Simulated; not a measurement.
Input of the run:

```
crystal:
  lattice:
    - [4.0435925562, 0.0, 0.0]
    - [0.0, 4.0435925562, 0.0]
    - [0.0, 0.0, 7.5454826966]
  atoms:
    - { symbol: Sc, position: [0.5, 0.5, 0.0] }
    - { symbol: Ta, position: [0.0, 0.0, 0.0] }
    - { symbol: O, position: [0.0, 0.0, 0.7542402505] }
    - { symbol: O, position: [0.0, 0.0, 0.2457597495] }
basis:
  ecutwfc: 420
kpoints:
  mp_grid: { grid: [12, 12, 6] }
  band_path:
    path:
      - [[0.0, 0.0, 0.0], [0.0, 0.5, 0.0], [0.5, 0.5, 0.0], [0.0, 0.0, 0.0], [0.0, 0.0, 0.5], [0.0, 0.5, 0.5], [0.5, 0.5, 0.5], [0.0, 0.0, 0.5]]
      - [[0.0, 0.5, 0.0], [0.0, 0.5, 0.5]]
      - [[0.5, 0.5, 0.0], [0.5, 0.5, 0.5]]
    npoints: 14
hamiltonian:
  xc: pbe
scf:
  occupations: { method: gaussian, width: 0.1 }
  n_extra_bands: 10
output:
  forces: true
  stress: true
  eigenvalues: true
  populations: true
  dos: { projected: true, de: 0.02, nscf_kmesh: { grid: [15, 15, 8] } }
  bader: true
  write_density: true
  write_potential: true
  elf: true
  volumetric_format: npy
```

Launched with:
```bash
dft run input.yaml --threads 1 --pin off --max-ram 2560MiB --backend cpu --events-out ev --progress --plain --runs-dir out
```

What does the calculation give for the electronic structure? The path is Γ–X–M–Γ–Z–R–A–Z|X–R|M–A.

A metal: 2 bands cross the Fermi level along this path. The last band that the electron count would fill rises to 0.41 eV above the Fermi level at R, leaving holes there, and the next band dips to 0.31 eV below it at Z, holding electrons: an overlap of 0.72 eV. At A the nearest levels lie 0.20 eV below and 1.79 eV above the Fermi level. The density of states at the Fermi level isn't well fixed here: it changes fast, and within 0.3 eV it runs from 1.4 to 9.9 per eV and cell.

The structure is an invented one, so it need not be a known or stable phase. Spin-orbit coupling is left out, which matters for Ta. The run has no spin polarisation, and a density of states this high at the Fermi level may favour a magnetic state.

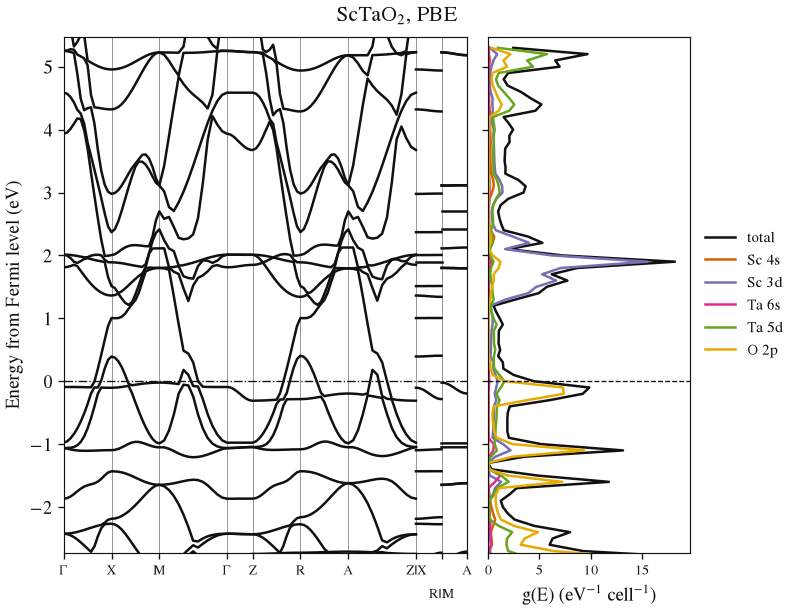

Band structure and density of states. Energies are counted from the Fermi level. The partial curves are projected on Löwdin-orthogonalised atomic shells.

Cost: the PBE single point behind this (4 atoms in its input) took 93 s of wall time on one thread of Arm Neoverse V2, with a peak memory of 0.67 GiB. The host was shared with other jobs. The program was a development build.
